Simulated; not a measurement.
## HfPH$_{3}$ClF$_{3}$: geometry relaxation (part 1 of 2)

- system: HfPH$_{3}$ClF$_{3}$
- method: RKS B3LYP/def2-SVP

The input holds or restrains some coordinates. It belongs to a series of runs on one base structure; here: pulled along the bonds that form and break, towards end B. Figures and captions count atoms from 1; the log counts them from 0 in places.

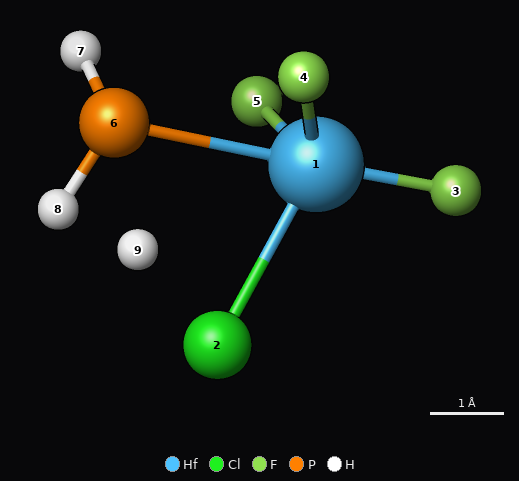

Figure 1. The structure as given in the input (ball-and-stick view, seen at a tilt; atoms are numbered from 1 in the order of the input). Sticks mark near contacts.

The input
```yaml
crystal:
  periodic: [false, false, false]
  atoms:
    - { symbol: Hf, position_ang: [0.0, 0.0, 0.0] }
    - { symbol: Cl, position_ang: [0.0, 0.0, 2.87] }
    - { symbol: F, position_ang: [1.8671, 0.0, -0.6593] }
    - { symbol: F, position_ang: [-0.9326, 1.6157, -0.6593] }
    - { symbol: F, position_ang: [-0.9326, -1.6157, -0.6593] }
    - { symbol: P, position_ang: [-2.7236, 0.0, 0.905] }
    - { symbol: H, position_ang: [-3.49, -0.8853, 0.1017] }
    - { symbol: H, position_ang: [-2.7734, -0.4268, 2.2584] }
    - { symbol: H, position_ang: [-1.5959, 0.0, 2.2734] }
basis:
  gaussian: { orbitals: def2-SVP }
hamiltonian:
  xc: b3lyp
relax:
  f_tol: 0.15
  max_steps: 25
  restrain:
    - { distance: [0, 5], at: 2.57, k: 30.0 }
    - { distance: [8, 1], at: 1.37, k: 30.0 }
    - { distance: [0, 1], at: 3.72, k: 30.0 }
    - { distance: [8, 5], at: 2.62, k: 30.0 }
output:
  orbitals: {}
```

Launch command:
```bash
dft run input.yaml --threads 4 --pin off --max-ram 5120MiB --backend cpu --events-out ev --progress --plain --runs-dir out
```

Output
```
The last accepted step is kept in [file] (removed where the run ends without a failure and the disk answers)
Engine: dft, aarch64-unknown-linux-gnu
Functional definition: B3LYP
  parameter a0 = 0.2
  parameter ax = 0.72
  parameter ac = 0.81
  exchange = (1 - a0 - ax)*slater_x + ax*b88_x + a0*exact_x
  correlation = (1 - ac)*vwn_rpa_c + ac*lyp_c
1265 factors; integrals over basis functions are off by at most 5.3e-4 eV
mean field evaluation 1: about -31302.0427 eV, gradient 6.6e1 eV
mean field evaluation 2: about -31183.0820 eV, gradient 2.6e2 eV
mean field evaluation 4: about -31309.8129 eV, gradient 1.5e1 eV
mean field evaluation 8: about -31310.2835 eV, gradient 2.8e-1 eV
mean field evaluation 16: about -31310.2838 eV, gradient 1.7e-4 eV
mean field -31310.28378083 eV, -1150.6317060729 hartree, gradient 8.2e-5 eV, S^2 0.000000; 0 other end points of the search recorded, 0 dependent functions left out
the calculation of the forces begins
reference -31310.28410742 eV, -1150.6317180748 hartree; 37, 37 occupied and 88, 88 virtual orbitals, 1265 factors
relax step   1: F+E_penalty+E_count = -31310.28378083 eV  Δ(F+E_penalty+E_count) = +0.000e0 eV  max|allowed force component| = 2.929e0 eV/Å  E_restraint = 24.61485849 eV  max|allowed force component, restraints' pulls added| = 2.684e1 eV/Å  Δτ_max = 0.0000 Å  (31 SCF iters, accepted)
  distance Hf 0 - P 5 = 2.8700 Å
  distance H 8 - Cl 1 = 1.7038 Å
  distance Hf 0 - Cl 1 = 2.8700 Å
  distance H 8 - P 5 = 1.7732 Å
these checks for a lower state are left out or cut short: starts, cluster_reference, orbital_swaps, neighbouring_geometries, increment
1265 factors; integrals over basis functions are off by at most 4.4e-4 eV
mean field -31310.44256715 eV, -1150.6375413624 hartree, gradient 3.3e-5 eV, S^2 0.000000; 0 other end points of the search recorded, 0 dependent functions left out
[... from here on the field's lines of each further geometry are left out, up to the last ...]
relax step   2: F+E_penalty+E_count = -31310.44256715 eV  Δ(F+E_penalty+E_count) = -1.588e-1 eV  max|allowed force component| = 2.217e0 eV/Å  E_restraint = 10.89758157 eV  max|allowed force component, restraints' pulls added| = 1.681e1 eV/Å  Δτ_max = 0.1948 Å  (40 SCF iters, accepted)
relax step   3: F+E_penalty+E_count = -31310.47697312 eV  Δ(F+E_penalty+E_count) = -3.441e-2 eV  max|allowed force component| = 3.164e0 eV/Å  E_restraint = 3.31225459 eV  max|allowed force component, restraints' pulls added| = 8.424e0 eV/Å  Δτ_max = 0.1948 Å  (39 SCF iters, accepted)
relax step   4: F+E_penalty+E_count = -31310.94834009 eV  Δ(F+E_penalty+E_count) = -4.714e-1 eV  max|allowed force component| = 2.926e0 eV/Å  E_restraint = 0.33304817 eV  max|allowed force component, restraints' pulls added| = 2.560e0 eV/Å  Δτ_max = 0.1945 Å  (38 SCF iters, accepted)
relax step   5: F+E_penalty+E_count = -31311.70627069 eV  Δ(F+E_penalty+E_count) = -7.579e-1 eV  max|allowed force component| = 1.694e0 eV/Å  E_restraint = 0.06882356 eV  max|allowed force component, restraints' pulls added| = 7.796e-1 eV/Å  Δτ_max = 0.1947 Å  (36 SCF iters, accepted)
relax step   6: F+E_penalty+E_count = -31312.14217342 eV  Δ(F+E_penalty+E_count) = -4.359e-1 eV  max|allowed force component| = 9.881e-1 eV/Å  E_restraint = 0.03154063 eV  max|allowed force component, restraints' pulls added| = 6.380e-1 eV/Å  Δτ_max = 0.1933 Å  (37 SCF iters, accepted)
relax step   7: F+E_penalty+E_count = -31312.46808889 eV  Δ(F+E_penalty+E_count) = -3.259e-1 eV  max|allowed force component| = 9.898e-1 eV/Å  E_restraint = 0.02718020 eV  max|allowed force component, restraints' pulls added| = 4.552e-1 eV/Å  Δτ_max = 0.2000 Å  (37 SCF iters, accepted)
relax step   8: F+E_penalty+E_count = -31312.64107907 eV  Δ(F+E_penalty+E_count) = -1.730e-1 eV  max|allowed force component| = 1.061e0 eV/Å  E_restraint = 0.02550255 eV  max|allowed force component, restraints' pulls added| = 3.552e-1 eV/Å  Δτ_max = 0.2000 Å  (36 SCF iters, accepted)
relax step   9: F+E_penalty+E_count = -31312.73575775 eV  Δ(F+E_penalty+E_count) = -9.468e-2 eV  max|allowed force component| = 1.228e0 eV/Å  E_restraint = 0.02124008 eV  max|allowed force component, restraints' pulls added| = 3.904e-1 eV/Å  Δτ_max = 0.1980 Å  (32 SCF iters, accepted)
relax step  10: F+E_penalty+E_count = -31312.78874179 eV  Δ(F+E_penalty+E_count) = -5.298e-2 eV  max|allowed force component| = 1.297e0 eV/Å  E_restraint = 0.02120499 eV  max|allowed force component, restraints' pulls added| = 3.219e-1 eV/Å  Δτ_max = 0.1999 Å  (30 SCF iters, accepted)
relax step  11: F+E_penalty+E_count = -31312.84078928 eV  Δ(F+E_penalty+E_count) = -5.205e-2 eV  max|allowed force component| = 1.530e0 eV/Å  E_restraint = 0.01576403 eV  max|allowed force component, restraints' pulls added| = 8.493e-1 eV/Å  Δτ_max = 0.1951 Å  (30 SCF iters, accepted)
relax step  12: F+E_penalty+E_count = -31312.89707753 eV  Δ(F+E_penalty+E_count) = -5.629e-2 eV  max|allowed force component| = 1.449e0 eV/Å  E_restraint = 0.01442658 eV  max|allowed force component, restraints' pulls added| = 7.275e-1 eV/Å  Δτ_max = 0.1953 Å  (32 SCF iters, accepted)
relax step  13: F+E_penalty+E_count = -31312.94823375 eV  Δ(F+E_penalty+E_count) = -5.116e-2 eV  max|allowed force component| = 1.306e0 eV/Å  E_restraint = 0.01594353 eV  max|allowed force component, restraints' pulls added| = 5.727e-1 eV/Å  Δτ_max = 0.1915 Å  (30 SCF iters, accepted)
relax step  14: F+E_penalty+E_count = -31312.99151863 eV  Δ(F+E_penalty+E_count) = -4.328e-2 eV  max|allowed force component| = 1.142e0 eV/Å  E_restraint = 0.01841345 eV  max|allowed force component, restraints' pulls added| = 2.390e-1 eV/Å  Δτ_max = 0.2000 Å  (30 SCF iters, accepted)
relax step  15: F+E_penalty+E_count = -31313.01571987 eV  Δ(F+E_penalty+E_count) = -2.420e-2 eV  max|allowed force component| = 1.052e0 eV/Å  E_restraint = 0.02064958 eV  max|allowed force component, restraints' pulls added| = 6.926e-2 eV/Å  Δτ_max = 0.2000 Å  (28 SCF iters, accepted)
relax step  16: F+E_penalty+E_count = -31313.03669556 eV  Δ(F+E_penalty+E_count) = -2.098e-2 eV  max|allowed force component| = 1.170e0 eV/Å  E_restraint = 0.04226891 eV  max|allowed force component, restraints' pulls added| = 9.899e-1 eV/Å  Δτ_max = 0.1936 Å  (35 SCF iters, rejected (line search))
relax step  17: F+E_penalty+E_count = -31313.02366783 eV  Δ(F+E_penalty+E_count) = -7.948e-3 eV  max|allowed force component| = 1.104e0 eV/Å  E_restraint = 0.01788432 eV  max|allowed force component, restraints' pulls added| = 2.648e-1 eV/Å  Δτ_max = 0.0962 Å  (30 SCF iters, accepted)
relax step  18: F+E_penalty+E_count = -31313.03736701 eV  Δ(F+E_penalty+E_count) = -1.370e-2 eV  max|allowed force component| = 1.174e0 eV/Å  E_restraint = 0.01597440 eV  max|allowed force component, restraints' pulls added| = 3.621e-1 eV/Å  Δτ_max = 0.0977 Å  (30 SCF iters, accepted)
relax step  19: F+E_penalty+E_count = -31313.06367763 eV  Δ(F+E_penalty+E_count) = -2.631e-2 eV  max|allowed force component| = 1.164e0 eV/Å  E_restraint = 0.01727878 eV  max|allowed force component, restraints' pulls added| = 3.681e-1 eV/Å  Δτ_max = 0.1465 Å  (30 SCF iters, accepted)
relax step  20: F+E_penalty+E_count = -31313.08885667 eV  Δ(F+E_penalty+E_count) = -2.518e-2 eV  max|allowed force component| = 1.218e0 eV/Å  E_restraint = 0.01938058 eV  max|allowed force component, restraints' pulls added| = 5.987e-1 eV/Å  Δτ_max = 0.1984 Å  (35 SCF iters, accepted)
relax step  21: F+E_penalty+E_count = -31313.11552709 eV  Δ(F+E_penalty+E_count) = -2.667e-2 eV  max|allowed force component| = 1.296e0 eV/Å  E_restraint = 0.01005400 eV  max|allowed force component, restraints' pulls added| = 7.488e-1 eV/Å  Δτ_max = 0.1978 Å  (36 SCF iters, accepted)
relax step  22: F+E_penalty+E_count = -31313.18421416 eV  Δ(F+E_penalty+E_count) = -6.869e-2 eV  max|allowed force component| = 1.038e0 eV/Å  E_restraint = 0.01730834 eV  max|allowed force component, restraints' pulls added| = 1.375e-1 eV/Å  Δτ_max = 0.2000 Å  (35 SCF iters, accepted)
relax step  23: F+E_penalty+E_count = -31313.18511163 eV  Δ(F+E_penalty+E_count) = -8.975e-4 eV  max|allowed force component| = 1.146e0 eV/Å  E_restraint = 0.01612434 eV  max|allowed force component, restraints' pulls added| = 4.739e-1 eV/Å  Δτ_max = 0.1764 Å  (30 SCF iters, accepted)
relax step  24: F+E_penalty+E_count = -31313.19915512 eV  Δ(F+E_penalty+E_count) = -1.404e-2 eV  max|allowed force component| = 8.974e-1 eV/Å  E_restraint = 0.01925345 eV  max|allowed force component, restraints' pulls added| = 1.846e-1 eV/Å  Δτ_max = 0.1259 Å  (30 SCF iters, accepted)
the calculation of the forces begins
reference -31313.20255992 eV, -1150.7389692259 hartree; 37, 37 occupied and 88, 88 virtual orbitals, 1260 factors
relax step  25: F+E_penalty+E_count = -31313.20221982 eV  Δ(F+E_penalty+E_count) = -3.065e-3 eV  max|allowed force component| = 9.127e-1 eV/Å  E_restraint = 0.01924777 eV  max|allowed force component, restraints' pulls added| = 3.129e-2 eV/Å  Δτ_max = 0.0574 Å  (31 SCF iters, accepted)
```

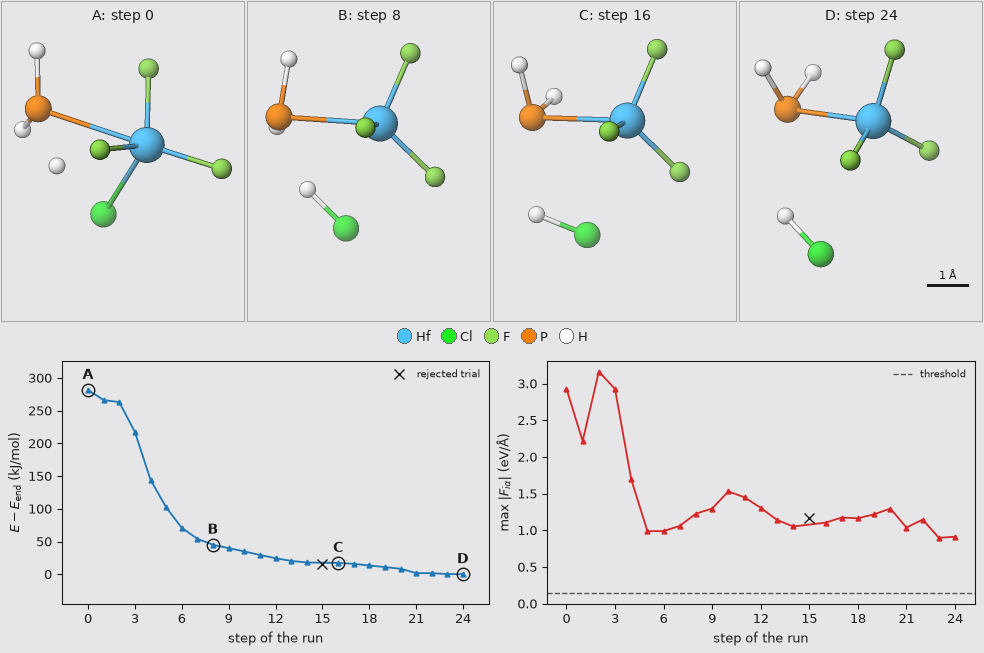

Figure 2. Frames of the restrained relaxation (ball-and-stick view, seen at a tilt) above the curves, on which the letters mark them (the first geometry is step 0 here and step 1 in the log).

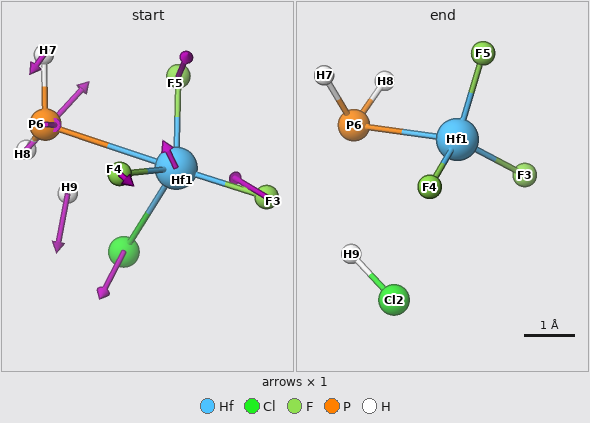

Figure 3. Before (left) and after (right) the restrained relaxation, at one scale (ball-and-stick view, seen at a tilt). The pink arrows give the displacements, at true length. H8 moves most after the best rigid fit: 1.94 Å. Largest moves by element: H 1.94 Å, F 1.70 Å, Cl 1.44 Å, P 0.79 Å, Hf 0.66 Å. Distances before and after: Hf1–Cl2 2.870 → 3.718 Å, Cl2–H9 1.704 → 1.338 Å, Hf1–P6 2.870 → 2.585 Å, Hf1–F3 1.980 → 1.911 Å. Bonds break: Hf1–Cl2 (2.87 → 3.72 Å). Among the angles that change: F3–Hf1–P6 178.9° → 106.8°, F4–Hf1–P6 70.0° → 106.4°, Hf1–P6–H8 109.5° → 94.7°. The energy falls by 281.6 kJ/mol in 24 geometry steps. The largest force component goes from 2.9 to 0.91 eV/Å. The line search rejected the trial step at point 15 (counted from 0) and went back. (Atoms are counted from 1 in the order of the input.)

```
  distance Hf 0 - P 5 = 2.5851 Å
  distance H 8 - Cl 1 = 1.3376 Å
  distance Hf 0 - Cl 1 = 3.7177 Å
  distance H 8 - P 5 = 2.6200 Å
1260 factors; integrals over basis functions are off by at most 1.2e-3 eV
mean field -31313.20221982 eV, -1150.7389567278 hartree, gradient 7.9e-6 eV, S^2 0.000000; 1 other end points of the search recorded, 0 dependent functions left out
the calculation of the forces begins
reference -31313.20255992 eV, -1150.7389692259 hartree; 37, 37 occupied and 88, 88 virtual orbitals, 1260 factors
Total energy: -31313.20255992 eV, -1150.7389692259 hartree
Atom 0 at    -0.534355    -0.190896    -0.317331 Å, force     0.328324     0.080262    -0.193879 eV/Å
Atom 1 at     0.092136     1.381851     2.992540 Å, force    -0.912719    -0.382737    -0.034153 eV/Å
Atom 2 at     0.984208    -1.086087     0.421547 Å, force     0.007331     0.007835    -0.005699 eV/Å
Atom 3 at    -0.462101     1.690519    -0.642676 Å, force     0.009763     0.017094    -0.002258 eV/Å
Atom 4 at    -1.015404    -1.054465    -1.946374 Å, force     0.002473    -0.011399    -0.013108 eV/Å
Atom 5 at    -2.496360    -0.571640     1.322225 Å, force    -0.325317    -0.053081     0.277445 eV/Å
Atom 6 at    -3.531654    -0.371319     0.358057 Å, force    -0.002587    -0.003511     0.001246 eV/Å
Atom 7 at    -2.467922    -1.996190     1.209994 Å, force    -0.010070    -0.006153    -0.003681 eV/Å
Atom 8 at    -1.149548     0.886126     3.032619 Å, force     0.902803     0.351691    -0.025914 eV/Å
Dipole moment:    -0.270533    -0.126145     0.031187 e Å
```

Trajectory as extended XYZ (Å, eV, eV/Å), 24 of the 25 frames kept, from step=1 to step=25
```
9
Properties=species:S:1:pos:R:3:forces:R:3 step=1 energy=-31310.28378
Hf    0.0000    0.0000    0.0000   -2.6837   0.0570   0.2382
Cl    0.0000    0.0000    2.8700   -0.2927   0.2411  -1.5272
F     1.8671    0.0000   -0.6593   -1.2683  -0.0399   0.6044
F    -0.9326    1.6157   -0.6593    1.8801  -1.4310   0.0497
F    -0.9326   -1.6157   -0.6593    1.8839   1.2726  -0.1128
P    -2.7236    0.0000    0.9050   -0.4361   2.9292  -0.2952
H    -3.4900   -0.8853    0.1017    0.5122  -1.2603   0.6287
H    -2.7734   -0.4268    2.2584   -0.9019  -0.5171   0.8753
H    -1.5959    0.0000    2.2734    1.3065  -1.2515  -0.4610
9
Properties=species:S:1:pos:R:3:forces:R:3 step=2 energy=-31310.44257
Hf   -0.0798    0.0002   -0.1328   -0.6821  -0.1969   1.0039
Cl   -0.0378    0.0025    3.0175   -1.2918   0.1878  -1.5876
F     1.8503   -0.0004   -0.6536   -1.3634  -0.0257   0.6934
F    -0.9229    1.6156   -0.6670    0.9768   0.1446  -0.8139
F    -0.9227   -1.6169   -0.6684    0.9849  -0.1305  -0.9831
P    -2.7461    0.0274    0.7957    0.1746   2.2166   1.9144
H    -3.4919   -0.9057    0.0986   -0.0645  -1.5309   0.0759
H    -2.7802   -0.4219    2.2388   -0.3873  -0.0127  -0.8799
H    -1.4499   -0.0129    2.4018    1.6527  -0.6522   0.5769
9
Properties=species:S:1:pos:R:3:forces:R:3 step=3 energy=-31310.47697
Hf   -0.1582   -0.0026   -0.2438    1.5686  -0.2043   1.1026
Cl   -0.0659    0.0042    3.1476   -0.9278   0.1074  -1.0755
F     1.8260   -0.0006   -0.6405   -1.7210  -0.0168   0.7842
F    -0.9167    1.6340   -0.6900    0.2783   1.4355  -1.2492
F    -0.9171   -1.6351   -0.6945    0.1426  -1.4157  -1.4316
P    -2.7464    0.0576    0.6957   -0.0594   1.4871   3.1638
H    -3.4959   -0.9292    0.0969   -0.1866  -1.4715  -0.1418
H    -2.7800   -0.4172    2.2067   -0.2429   0.3261  -1.8726
H    -1.3268   -0.0231    2.5524    1.1482  -0.2478   0.7202
9
Properties=species:S:1:pos:R:3:forces:R:3 step=4 energy=-31310.94834
Hf   -0.2454   -0.0087   -0.3271    1.5154  -0.1056   0.3442
Cl   -0.0462    0.0078    3.3009   -0.3021   0.0524  -0.5708
F     1.7384   -0.0018   -0.5934   -1.4187  -0.0352   0.7413
F    -0.8965    1.7022   -0.7695    0.3904   0.7623  -1.0161
F    -0.9123   -1.7016   -0.7869    0.1631  -0.7745  -1.1700
P    -2.7170    0.0969    0.6505   -0.9704   0.3913   2.9263
H    -3.4693   -0.9686    0.1123    0.2588  -0.6774  -0.0145
H    -2.7891   -0.4023    2.1161   -0.0600   0.4875  -1.6147
H    -1.2435   -0.0359    2.7277    0.4236  -0.1009   0.3742
9
Properties=species:S:1:pos:R:3:forces:R:3 step=5 energy=-31311.70627
Hf   -0.3491   -0.0167   -0.3380    0.6832   0.0331  -0.4250
Cl   -0.0001    0.0220    3.3520   -0.5059  -0.0137  -0.5708
F     1.6038   -0.0122   -0.4609   -0.6906  -0.0492   0.7093
F    -0.8269    1.7435   -0.9290    0.3437  -0.3741  -0.5740
F    -0.8796   -1.7384   -0.9753    0.2226   0.3146  -0.6123
P    -2.7397    0.1527    0.7210   -1.0181  -0.2101   1.6943
H    -3.3575   -1.0110    0.1384    0.3793   0.0164   0.1372
H    -2.8159   -0.3836    2.0971   -0.0023   0.3118  -0.7484
H    -1.2161   -0.0686    2.8252    0.5880  -0.0287   0.3898
```

Timing: the B3LYP/def2-SVP relaxation behind this (9 atoms in its input) took 68 s (wall time) on 4 threads of Arm Neoverse V2, with a peak memory of 0.33 GiB. The host was shared, and the program was a development build.
